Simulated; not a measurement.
# Au(111) / 4.5 Å / 5 layers Re(0001) / 4.5 Å / Au(111): current against voltage

Aim: the current through Au(111) / 4.5 Å / 5 layers Re(0001) / 4.5 Å / Au(111) against voltage, with the density solved under bias.

Calculated with an electronic-structure code; plane-wave DFT, PBE, PAW files; density and current solved under bias between two reservoirs (Landauer), atoms on ideal sites; PAW set soft_1.

### Step 1. The structure

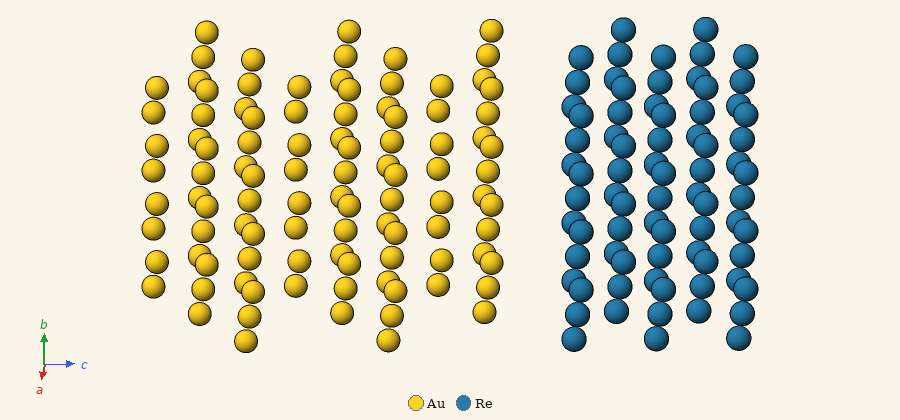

The cell as given, in part (gold yellow, rhenium blue). Drawn is a stretch of 29 Å of the 64 Å that the atoms span along c, seen along the normal of the bc plane, with neighbouring cells across it.

The cell holds 27 atoms: 22 Au and 5 Re. Cell: a = 2.884 Å, b = 2.884 Å, c = 78.264 Å, α = 90.0°, β = 90.0°, γ = 120.0°. It derives from Au and Re. Regions: left lead, 11 atoms (11 Au); right lead, 11 atoms (11 Au); film, 5 atoms (5 Re). Vacuum lies along c.

### Step 2. With a voltage probe of 25 meV

The density is solved on a 8×8 mesh with one point along the slab's normal, since vacuum closes the cell; the transmission takes a finer 14×14 mesh, because tunnelling weighs small parts of the zone. The current is taken at 300 K, and the energy step of 0.036 eV resolves that Fermi function; the density is filled with the wider smearing of 0.1 eV, which the coarser mesh needs. The outer part of each lead acts as a reservoir. The middle film gets a voltage probe: a level width of 0.025 eV and a Fermi level of its own, at which no net current enters it.

Contents of input.yaml:

```yaml
crystal:
  lattice:
    - [2.8837582304, 0.0, 0.0]
    - [-1.4418791152, 2.4974078859, 0.0]
    - [0.0, 0.0, 78.2638265487]
  atoms:
    - { symbol: Au, position: [0.0, 0.0, 0.089441065] }
    - { symbol: Au, position: [0.3333333333, 0.6666666667, 0.1195262121] }
    - { symbol: Au, position: [0.6666666667, 0.3333333333, 0.1496113593] }
    - { symbol: Au, position: [0.0, 0.0, 0.1796965064] }
    - { symbol: Au, position: [0.3333333333, 0.6666666667, 0.2097816535] }
    - { symbol: Au, position: [0.6666666667, 0.3333333333, 0.2398668006] }
    - { symbol: Au, position: [0.0, 0.0, 0.2699519477] }
    - { symbol: Au, position: [0.3333333333, 0.6666666667, 0.3000370948] }
    - { symbol: Au, position: [0.6666666667, 0.3333333333, 0.3301222419] }
    - { symbol: Au, position: [0.0, 0.0, 0.360207389] }
    - { symbol: Au, position: [0.3333333333, 0.6666666667, 0.3902925362] }
    - { symbol: Re, position: [0.6666666667, 0.3333333333, 0.4477903637] }
    - { symbol: Re, position: [0.3333333333, 0.6666666667, 0.4738951818] }
    - { symbol: Re, position: [0.6666666667, 0.3333333333, 0.5] }
    - { symbol: Re, position: [0.3333333333, 0.6666666667, 0.5261048182] }
    - { symbol: Re, position: [0.6666666667, 0.3333333333, 0.5522096363] }
    - { symbol: Au, position: [0.0, 0.0, 0.6097074638] }
    - { symbol: Au, position: [0.3333333333, 0.6666666667, 0.639792611] }
    - { symbol: Au, position: [0.6666666667, 0.3333333333, 0.6698777581] }
    - { symbol: Au, position: [0.0, 0.0, 0.6999629052] }
    - { symbol: Au, position: [0.3333333333, 0.6666666667, 0.7300480523] }
    - { symbol: Au, position: [0.6666666667, 0.3333333333, 0.7601331994] }
    - { symbol: Au, position: [0.0, 0.0, 0.7902183465] }
    - { symbol: Au, position: [0.3333333333, 0.6666666667, 0.8203034936] }
    - { symbol: Au, position: [0.6666666667, 0.3333333333, 0.8503886407] }
    - { symbol: Au, position: [0.0, 0.0, 0.8804737879] }
    - { symbol: Au, position: [0.3333333333, 0.6666666667, 0.910558935] }
kpoints:
  mp_grid: { grid: [8, 8, 1] }
hamiltonian:
  xc: pbe
  pseudopotentials: { kind: paw, paw: { folder: soft_1 } }
scf:
  occupations: { method: fermi_dirac, width: 0.1 }
  max_iter: 80
output:
  current_voltage:
    leads: [[4, 5], [20, 21]]
    bias: [0.5]
    kmesh: [14, 14]
    de: 0.036
    electrode_ends: [10, 16]
    voltage_probe: { sites: [11, 15], broadening: 0.025 }
  write_potential: true
  write_density: true
  volumetric_format: npy
```

Run with:

```console
dft run input.yaml --threads 4 --pin off --max-ram 15360MiB --backend cpu --events-out ev --progress --plain --runs-dir out
```

Numbers of over 12 decimals in the logs are rounded to 6 here.

Log:

```text
Engine: dft, aarch64-unknown-linux-gnu
Pseudopotentials: kind: paw
Pseudopotential: Au, paw, valence charge 19, recommended cutoff 420 eV (normal), soft_1/Au.paw
Pseudopotential: Re, paw, valence charge 15, recommended cutoff 420 eV (normal), soft_1/Re.paw
Functional definition: PBE
  parameter kappa = 0.804
  parameter beta = 0.066725
  exchange = pbe_x(kappa = kappa, mu = beta*pi^2/3)
  correlation = pbe_c(beta = beta)
Crystal: 27 atoms, lattice volume = 563.650 Å³
Basis set: ecut = 420 eV, 10989 PW (Γ)
Bands: 296, of which v1, the nominal top of the filled ones, is band 247 counted from 1 (246 counted from 0)
Symmetry: 6 space group operations
Space group: P3m1 (ITA 156), of the structure as read, at distance tolerance 8.3e-5 Å
k-points: 10 of 64 (time reversal used)
Non-local potential: Au, projectors of the file, l = 0: 3, l = 1: 2, l = 2: 2, l = 3: 1
Non-local potential: Re, projectors of the file, l = 0: 3, l = 1: 2, l = 2: 2, l = 3: 1
PAW form: soft (Blöchl's): semilocal exchange-correlation on the pseudo side does not see the compensation charge
PAW one-centre angular grid: Au, 590 points (default); XC on 64 Gauss nodes
PAW one-centre angular grid: Re, 590 points (default); XC on 64 Gauss nodes
Initial wavefunctions: pseudopotential atomic-orbital guess
Functional: x = pbe(κ = 0.804, μ = 0.219515), c = pbe(β = 0.066725)
SCF iter   1: F=—  HF=-343689.786935 eV  |F-HF|=—  |Δ(HF+E_count)|=         —  Δρ=8.71e-2  dr2=5.06e3  ethr=3.10e-3  ⟨swp⟩=6.2  Hψ=11125  notcnv=0  defer=117
preconditioner: auto → LDOS  [metal: Δε(μ)=0.058 eV  Ē_g=8.238 eV  σ=0.100 eV  W_gap=0.14  n_scr=204 (ndim 8)  ℏωp=26.0 eV  f_vac=0.178  D(μ)=14.49/eV (n_scr^D=52)  β→1.0]
SCF iter   2: F=—  HF=-343675.738907 eV  |F-HF|=—  |Δ(HF+E_count)|=    1.40e1  Δρ=6.06e-2  dr2=1.34e2  ethr=3.10e-3  ⟨swp⟩=3.0  Hψ=6355  notcnv=0  defer=245
SCF iter   3: F=—  HF=-343669.139038 eV  |F-HF|=—  |Δ(HF+E_count)|=    6.60e0  Δρ=2.19e-2  dr2=2.03e2  ethr=3.10e-3  ⟨swp⟩=3.0  Hψ=6115  notcnv=1  defer=272
SCF iter   4: F=—  HF=-343668.166615 eV  |F-HF|=—  |Δ(HF+E_count)|=   9.72e-1  Δρ=8.07e-3  dr2=2.06e0  ethr=3.10e-3  ⟨swp⟩=2.1  Hψ=3786  notcnv=0  defer=263
SCF iter   5: F=—  HF=-343668.069462 eV  |F-HF|=—  |Δ(HF+E_count)|=   9.72e-2  Δρ=2.09e-3  dr2=6.31e-1  ethr=4.18e-4  ⟨swp⟩=1.8  Hψ=3289  notcnv=0  defer=263
SCF iter   6: F=—  HF=-343668.066553 eV  |F-HF|=—  |Δ(HF+E_count)|=   2.91e-3  Δρ=1.22e-3  dr2=8.87e-2  ethr=1.28e-4  ⟨swp⟩=1.9  Hψ=3187  notcnv=0  defer=263
SCF iter   7: F=—  HF=-343668.065006 eV  |F-HF|=—  |Δ(HF+E_count)|=   1.55e-3  Δρ=9.09e-4  dr2=1.46e-1  ethr=1.80e-5  ⟨swp⟩=2.0  Hψ=3805  notcnv=0  defer=263
SCF iter   8: F=—  HF=-343668.064406 eV  |F-HF|=—  |Δ(HF+E_count)|=   6.00e-4  Δρ=4.52e-4  dr2=1.10e-1  ethr=1.80e-5  ⟨swp⟩=1.8  Hψ=2857  notcnv=0  defer=263
SCF iter   9: F=—  HF=-343668.064115 eV  |F-HF|=—  |Δ(HF+E_count)|=   2.90e-4  Δρ=7.22e-5  dr2=5.48e-4  ethr=1.80e-5  ⟨swp⟩=1.6  Hψ=3138  notcnv=0  defer=263
SCF iter  10: F=—  HF=-343668.064020 eV  |F-HF|=—  |Δ(HF+E_count)|=   9.58e-5  Δρ=2.10e-5  dr2=1.99e-5  ethr=1.11e-7  ⟨swp⟩=1.9  Hψ=3710  notcnv=0  defer=263
SCF iter  11: F=—  HF=-343668.065086 eV  |F-HF|=—  |Δ(HF+E_count)|=   1.07e-3  Δρ=7.26e-6  dr2=1.18e-5  ethr=4.04e-9  ⟨swp⟩=2.1  Hψ=4081  notcnv=0  defer=263
SCF iter  12: F=-343668.065086 eV  HF=-343668.065086 eV  |F-HF|=4.81e-8  |Δ(HF+E_count)|=   3.85e-8  Δρ=2.93e-6  dr2=8.08e-8  ethr=2.03e-11  ⟨swp⟩=13.2  Hψ=14950  notcnv=0
SCF 1 converged in 12 iterations: F = -343668.065086 eV  dr2 = 8.08e-8
  greatest PAW one-centre occupation: 1.000 electrons in one spin orbital (limit 2), on the Au atom at site 16 (counted from 0), in its partial waves of l = 0
bias +0 V, iteration  1: dr2 2.08e-1 eV, mean Fermi level 15.8101 eV
bias +0 V, iteration  2: dr2 4.16e-3 eV, mean Fermi level 15.8057 eV
bias +0 V, iteration  3: dr2 7.85e-4 eV, mean Fermi level 15.8119 eV
bias +0 V, iteration  4: dr2 1.40e-5 eV, mean Fermi level 15.8102 eV
bias +0 V, iteration  5: dr2 1.23e-6 eV, mean Fermi level 15.8107 eV
bias +0 V, iteration  6: dr2 1.53e-7 eV, mean Fermi level 15.8108 eV
bias +0 V, iteration  7: dr2 2.96e-8 eV, mean Fermi level 15.8109 eV
transmission: 125 of 1248 steps passed
transmission: 250 of 1248 steps passed
[...]
transmission: 1248 of 1248 steps passed
bias +0.5 V, iteration  1: dr2 1.51e2 eV, mean Fermi level 15.8215 eV
bias +0.5 V, iteration  2: dr2 1.73e1 eV, mean Fermi level 15.8145 eV
bias +0.5 V, iteration  3: dr2 1.69e-1 eV, mean Fermi level 15.8091 eV
bias +0.5 V, iteration  4: dr2 4.82e-4 eV, mean Fermi level 15.8104 eV
bias +0.5 V, iteration  5: dr2 1.64e-4 eV, mean Fermi level 15.8098 eV
bias +0.5 V, iteration  6: dr2 3.13e-5 eV, mean Fermi level 15.8101 eV
bias +0.5 V, iteration  7: dr2 2.83e-6 eV, mean Fermi level 15.8100 eV
bias +0.5 V, iteration  8: dr2 3.06e-7 eV, mean Fermi level 15.8100 eV
bias +0.5 V, iteration  9: dr2 2.68e-8 eV, mean Fermi level 15.8100 eV
transmission: 128 of 1272 steps passed
transmission: 256 of 1272 steps passed
[...]
transmission: 1272 of 1272 steps passed
bias +0.5 V, iteration  1: dr2 5.26e-1 eV, mean Fermi level 15.8213 eV
bias +0.5 V, iteration  2: dr2 6.02e-3 eV, mean Fermi level 15.8129 eV
bias +0.5 V, iteration  3: dr2 3.30e-3 eV, mean Fermi level 15.8140 eV
bias +0.5 V, iteration  4: dr2 4.13e-5 eV, mean Fermi level 15.8132 eV
bias +0.5 V, iteration  5: dr2 8.46e-6 eV, mean Fermi level 15.8133 eV
bias +0.5 V, iteration  6: dr2 2.13e-7 eV, mean Fermi level 15.8132 eV
bias +0.5 V, iteration  7: dr2 1.46e-8 eV, mean Fermi level 15.8132 eV
transmission: 128 of 1272 steps passed
transmission: 256 of 1272 steps passed
[...]
transmission: 1272 of 1272 steps passed
bias +0.5 V, iteration  1: dr2 1.14e-1 eV, mean Fermi level 15.8080 eV
bias +0.5 V, iteration  2: dr2 2.74e-3 eV, mean Fermi level 15.8116 eV
bias +0.5 V, iteration  3: dr2 8.33e-4 eV, mean Fermi level 15.8113 eV
bias +0.5 V, iteration  4: dr2 1.81e-5 eV, mean Fermi level 15.8117 eV
bias +0.5 V, iteration  5: dr2 2.17e-6 eV, mean Fermi level 15.8116 eV
bias +0.5 V, iteration  6: dr2 3.44e-8 eV, mean Fermi level 15.8117 eV
transmission: 128 of 1272 steps passed
transmission: 256 of 1272 steps passed
[...]
transmission: 1272 of 1272 steps passed
WARN: The output density's exchange-correlation potential varies sharply where the density is thin. Do not read a vacuum level from v_tot or v_xc, or from such a field of the output density. On a cell that repeats whose density bears no net charge and no dipole along the vacuum's axis use v_es (v_loc + v_h of the components); under efield.dipole_correction with no amplitude use v_es + v_field, which holds any externa [...]
SCF converged after 12 iterations
Free energy (F): -343668.065086 eV
Harris-Foulkes:  -343668.065086 eV  (|F-HF|=4.81e-8)
Internal energy: -343667.544556 eV  (E = F + TS)
E sigma→0 (E₀):  -343667.804821 eV
Entropy (-TS):   -0.520530 eV (-19.279 meV/atom)
Fermi energy:    15.803686 eV
--- Per-component energies (eV) ---
  E_band       = -7516.215045
  E_kinetic    = 15327.439048
  E_local      = -658163.259212  (includes V_loc(G=0)·N_el)
  E_nonlocal   = 2561.980322
  E_hartree    = 324715.183542
  E_xc         = -6515.730218
  E_vxc        = -7198.050113  (∫ρ·V_xc dr)
  E_paw        = -257619.736406  (= ΣΔE_a)
  E_vpaw       = -9474.672454  (= ΣTr[D̂ρ^β])
  E_aug_tail   = 0.037734  (compensation charges beyond the density's cutoff)
  E_ewald      = 236026.540634
  E_smearing   = -0.520530  (= −TS)
  E_closure    = 0.000000  (closes the sum)
  Σ components = -343668.065086   (vs F -343668.065086, Δ=0.00e0)
--- Band table (eV; the first three rows and the last of 10) ---
  k-point 0: bands = [... 243 lower, 13.8203, 13.8203, 13.9050, 13.9343, 14.0740, 14.0740, 14.2337, 14.3568, ... 45 higher]
  k-point 1: bands = [... 243 lower, 14.0220, 14.0609, 14.2488, 14.4144, 14.5055, 14.5171, 14.5438, 14.6562, ... 45 higher]
  k-point 2: bands = [... 243 lower, 14.3883, 14.4054, 14.4572, 14.7357, 15.0347, 15.1047, 15.1577, 15.2372, ... 45 higher]
  k-point 9: bands = [... 243 lower, 17.9220, 17.9223, 18.0266, 18.0548, 18.1682, 18.1684, 18.2440, 18.2457, ... 45 higher]
--- Current–voltage curve ---
  leads      : [4, 5] from 7.00 to 30.55 and [20, 21] from 47.72 to 71.26 Å, reservoirs outside 21.98 and 56.28
  electrodes : end at 30.55 and 47.72 Å
  density    : 317 bands, filled at a thermal energy of 1.000e-1 eV; current at 300 K
  bias (V)   current (A)   every other point   every other energy   edges, levels   drop (V)   electrons moved   misfit (meV)   iterations
        +0      0.0000e0            0.0000e0             0.0000e0        0.0000e0     +0.000            0.00e0           48.8   7
      +0.5     2.4571e-6           2.5474e-6            2.4595e-6      1.0432e-12     +0.467           4.27e-3           50.2   22
  At 0 V the conductance is 4.0214e-6 S, 5.5838e13 S/m².
```

The job ended after 12 min (4 threads of Arm Neoverse V1, shared host; peak memory 4.1 GiB).

This step gave:

| Property | Result |
| --- | --- |
| free energy | -343668.0651 eV |
| energy at zero smearing | -343667.8048 eV |
| Fermi energy | 15.80 eV |
| conductance at 0 V | 5.58e13 S/m² |
| conductance at 0 V per cell | 0.05190 G₀ |
| current at 0.5 V | 2.46e-6 A |
| voltage drop at 0.5 V | 0.4671 V |
| cell area | 7.202 Å² |
| I/V at the lowest positive bias, per cell | 0.06343 G₀ |

Cell area 7.202 Å². Table of current through one cell, I by bias:

| bias (V) | current through one cell, I (μA) |
| --- | --- |
| 0.000 | 0 |
| 0.500 | 2.46 |

Curves for up to five of the biases; the window between the two Fermi levels is ±V/2. Table of transmission per spin, zone mean by energy, zero at the mean Fermi level; read off at these points:

| energy (eV) | 0 V | 0.5 V |
| --- | --- | --- |
| -0.540 | - | 0.0588 |
| -0.432 | - | 0.0312 |
| -0.288 | 0.0393 | 0.0205 |
| -0.180 | 0.0230 | 0.0183 |
| -0.072 | 0.0196 | 0.0196 |
| 0.000 | 0.0280 | 0.0291 |
| 0.072 | 0.0362 | 0.0388 |
| 0.180 | 0.0671 | 0.0672 |
| 0.288 | 0.0703 | 0.0679 |
| 0.432 | - | 0.0908 |
| 0.540 | - | 0.0849 |

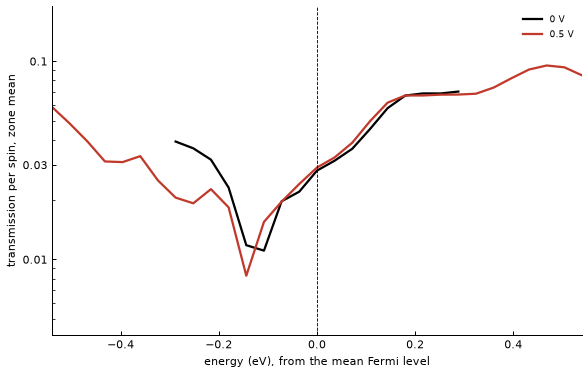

Transmission per spin, zone mean against energy.

The open channels of the leads at 0 V, zone mean by energy, zero at the Fermi level:

| energy (eV) | channels left | channels right |
| --- | --- | --- |
| -0.288 | 0.781 | 0.781 |
| -0.252 | 0.842 | 0.842 |
| -0.216 | 0.842 | 0.842 |
| -0.180 | 0.842 | 0.842 |
| -0.144 | 0.811 | 0.811 |
| -0.108 | 0.811 | 0.811 |
| -0.072 | 0.811 | 0.811 |
| -0.036 | 0.811 | 0.811 |
| 0.000 | 0.811 | 0.811 |
| 0.036 | 0.811 | 0.811 |
| 0.072 | 0.811 | 0.811 |
| 0.108 | 0.811 | 0.811 |
| 0.144 | 0.811 | 0.811 |
| 0.180 | 0.811 | 0.811 |
| 0.216 | 0.811 | 0.811 |
| 0.252 | 0.811 | 0.811 |
| 0.288 | 0.811 | 0.811 |

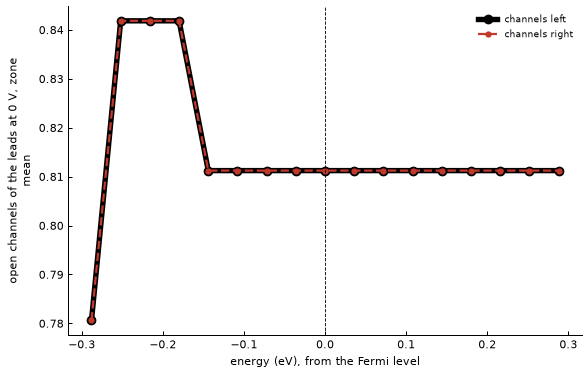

Open channels of the leads at 0 V, zone mean, plotted against energy.

Hartree potential energy less that at 0 V, planar mean, 0.5 V against z:

| z (Å) | Hartree potential energy less that at 0 V, planar mean, 0.5 V (eV) |
| --- | --- |
| 0 | -7.1e-4 |
| 5 | 0.219 |
| 10 | 0.248 |
| 15 | 0.240 |
| 20 | 0.233 |
| 25 | 0.234 |
| 30 | 0.231 |
| 35 | -0.0111 |
| 40 | -0.0137 |
| 45 | -0.0392 |
| 50 | -0.241 |
| 55 | -0.235 |
| 60 | -0.235 |
| 65 | -0.242 |
| 70 | -0.245 |
| 75 | -0.147 |

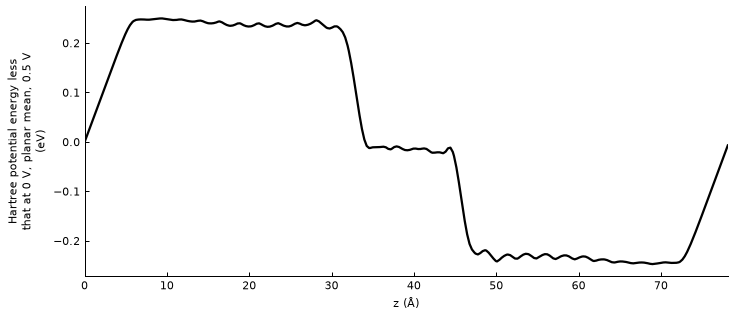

Hartree potential energy less that at 0 V, planar mean, 0.5 V against z.

The biased cycles converged, and the potential of a lead differs from one period to the next by at most 50 meV, more than the few hundredths of an eV wanted.

By hand: at 0.5 V the transmission averages 0.0350 per spin between −V/2 and V/2, so I ≈ G0 T V = 7.748×10⁻⁵ S × 0.0350 × 0.5 V = 1.4e-6 A, against 2.5e-6 A from the program's sum. The listed transmission is the coherent part alone; the rest of the current passes by way of the voltage probe.

(Part 1 of 2 ends here.)

[Logs are printed without paths, hosts, clocks, repeated set-up lines and the standing remarks that a program may print on its own settings, such as how far it seeks lower states.]

[Hosts, paths, dates, database ids (printed as entryN), source tags and the programs' standing remarks are cut or masked in the printed files.]
